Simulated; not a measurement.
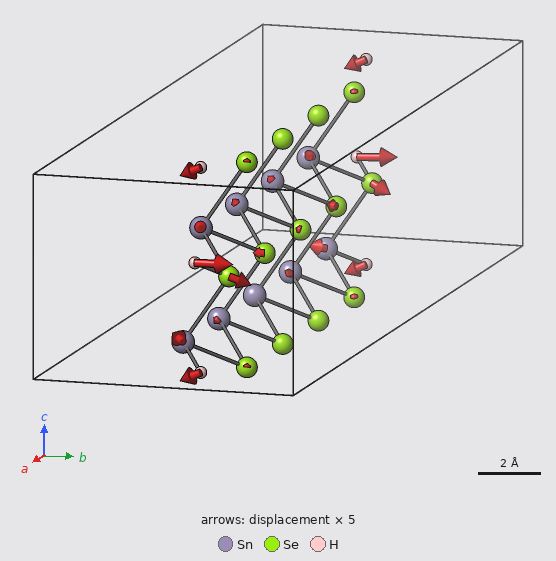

A relaxation of a wire of composition Sn9H4Se9. The starting structure is drawn; red arrows show the displacements, magnified 5 times.

The picture is a ball-and-stick view of the cell of the calculation, with the vacuum cut short (origin shifted), seen slightly off an axis.

Case: armchair ribbon, 9 formula units a period, edges capped with H.

Level of theory: DFT PBE, scalar-relativistic, plane waves, PAW. Settings: plane-wave cutoff 420 eV; k-point mesh 1 × 1 × 5; occupations gaussian; smearing width 0.05 eV; no spin polarisation; cell relaxed at fixed a, b, alpha, beta, gamma; force threshold 0.02 eV/Å; at most 45 steps.

### Which element moves most?

Hydrogen: up to 0.27 Å, against 0.16 Å for selenium.

### What did the optimiser do to the structure, and how much energy did it gain?

The largest moves relative to the centre of the atoms, 0.27 Å, are those of H atoms. Largest moves by element: H 0.27 Å, Se 0.16 Å, Sn 0.14 Å. Along the periodic axis the drawn cell goes c 6.780 → 6.790 Å (+0.2 %). Some distances before and after: H–Sn 1.720 → 1.795 Å, Se–Sn 2.743 → 2.814 Å, Se–Sn 2.743 → 2.781 Å, Se–Sn 2.743 → 2.725 Å. Bond angles that change, for instance: Sn–Se–Sn 91.0° → 86.6°, Se–Sn–Se 91.0° → 86.9°, Sn–Se–Sn 91.0° → 88.4°. The energy falls by 0.134 eV per cell of the calculation in 8 accepted moves (10 points after the start). Largest force component: 0.87 eV/Å at the start, 0.0049 eV/Å at the end. The line search rejected the trial step at point 1 of the run. At 1 point the geometry stayed and the basis and grid were re-selected for the new cell (energy shift of 0.2 meV per cell of the calculation at most each time).

Time and hardware: the PBE cell relaxation behind this (22 atoms in its input) needed 9.4 min (wall time) on 4 threads of Arm Neoverse V2, with a peak memory of 4.1 GiB. The command was `dft run input.yaml --threads 4 --pin off --max-ram 11264MiB --backend cpu --events-out ev --progress --plain --runs-dir out`. The host was shared, and the program was a development build.
